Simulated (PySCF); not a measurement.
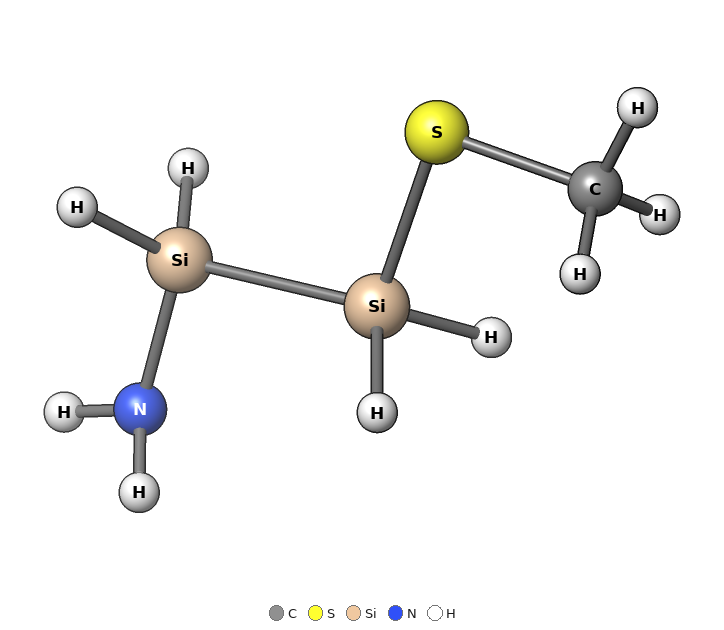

Rendered structure (ball-and-stick style). Every bond is drawn as one stick, whatever its order.

Computed geometry: GFN2-xTB optimisation. No frequency run is at hand to confirm it as a minimum.

> Give the formula.

CH9NSSi2, 14 atoms: 1 carbon, 9 hydrogen, 1 nitrogen, 1 sulfur and 2 silicon.

> How many bonds of each kind are drawn?

4 Si–H, 3 C–H, 2 N–H, 1 C–S, 1 S–Si, 1 Si–Si, 1 N–Si.

> Describe its rings.

It has no ring.

> Give a SMILES string for it.

CS[SiH2][SiH2]N

> Name functional groups in it.

Among them: Si–H bond, Si–N bond.

The parts below concern this one geometry. Atoms keep their numbers from picture to picture.

## Shape

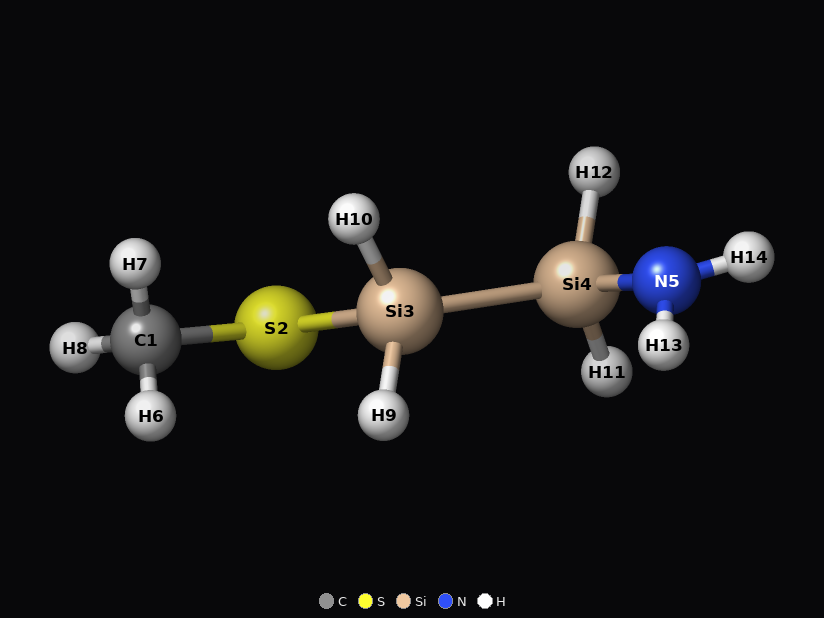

Atoms carry their numbers in the input. No frequency run is at hand to confirm it as a minimum.

> How are the neighbours of atom 1 arranged?

C1 has 4 neighbours (S2 at 1.82, H6 at 1.09, H7 at 1.09, H8 at 1.08 Å); the arrangement is tetrahedral.

> How are the neighbours of atom 2 arranged?

S2 has 2 neighbours (C1 at 1.82, Si3 at 2.15 Å); the arrangement is bent.

> Describe the coordination of atom 4.

Si4 has 4 neighbours (Si3 at 2.30, N5 at 1.72, H11 at 1.48, H12 at 1.46 Å); the arrangement is tetrahedral.

> Describe the coordination of atom 3.

Si3 has 4 neighbours (S2 at 2.15, Si4 at 2.30, H9 at 1.47, H10 at 1.47 Å); the arrangement is tetrahedral.

> What is the dihedral angle C1–S2–Si3–Si4?

177° in size, that is anti.

## NMR shielding

The questions are on isotropic NMR shieldings of the H atoms. No frequency run is at hand to confirm it as a minimum. Method: GIAO PBE0/pcSseg-1 NMR shielding, non-relativistic, gas phase (PySCF 2.14.0).

> Which H atom is the most shielded (lowest chemical shift)?

H13 (32.08 ppm).

> Which H atom is the least shielded (highest chemical shift)?

H11 (26.52 ppm).

> How wide is the range of H shifts?

5.56 ppm.

List the isotropic NMR shieldings of the H atoms.

| atom | σ (ppm) |
| --- | --- |
| H6 | 29.72 |
| H7 | 29.72 |
| H8 | 29.53 |
| H9 | 27.10 |
| H10 | 27.14 |
| H11 | 26.52 |
| H12 | 26.68 |
| H13 | 32.08 |
| H14 | 31.78 |

## Dipole moment

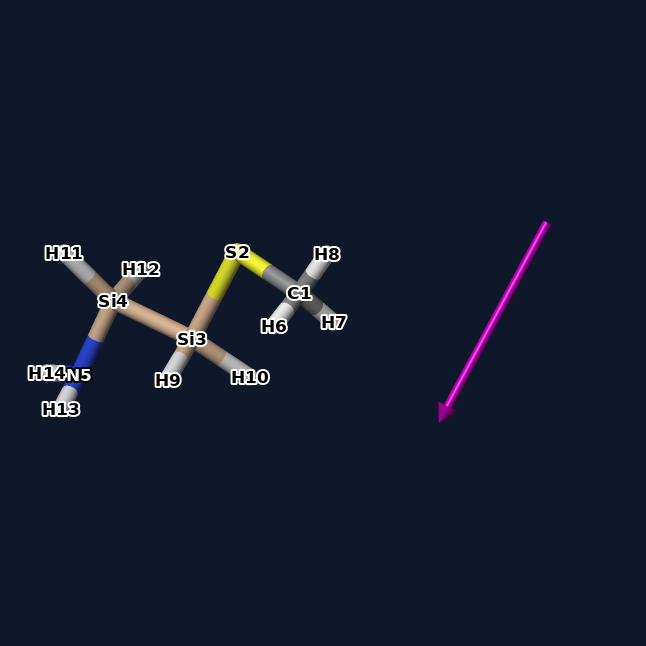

The arrow beside the molecule shows the direction of the dipole moment, from the negative to the positive end (its length means nothing). No frequency run is at hand to confirm it as a minimum. Method: PBE0/def2-SVPD, gas phase (PySCF 2.14.0).

> Estimate the dipole moment.

1.88 D; it points from the side of H8 to the side of H13 (the outermost atoms at the two ends).

## Polarisability

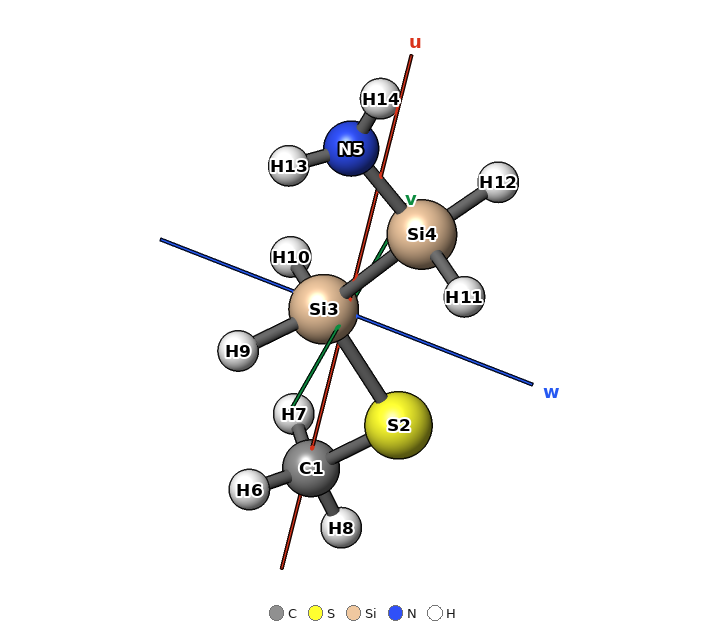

The lines u, v and w are the principal axes of the static dipole polarisability. No frequency run is at hand to confirm it as a minimum. Computed with PBE0/def2-SVPD (PySCF 2.14.0).

> Along which axis is the molecule most polarisable, and along which least?

Most along u (close to the long direction C1···N5), least along v.

> Give the three principal values.

u 125.6, v 80.0, w 92.8 bohr³; mean 99.5, anisotropy 40.7 bohr³.

The geometry is semi-empirical. Around Si such bond lengths and angles can be off by a tenth of an ångström or more and by several degrees, and values that hang on the shape move with them.

Wall times with 14 atoms in the input: TDDFT PBE0/def2-SVPD, 31 s; PBE0/pcSseg-1 NMR shielding, 32 s. They ran on one thread of Intel Xeon Platinum 8259CL. Each time covers all that its run computed. The hosts were shared with other jobs, which can slow a run.
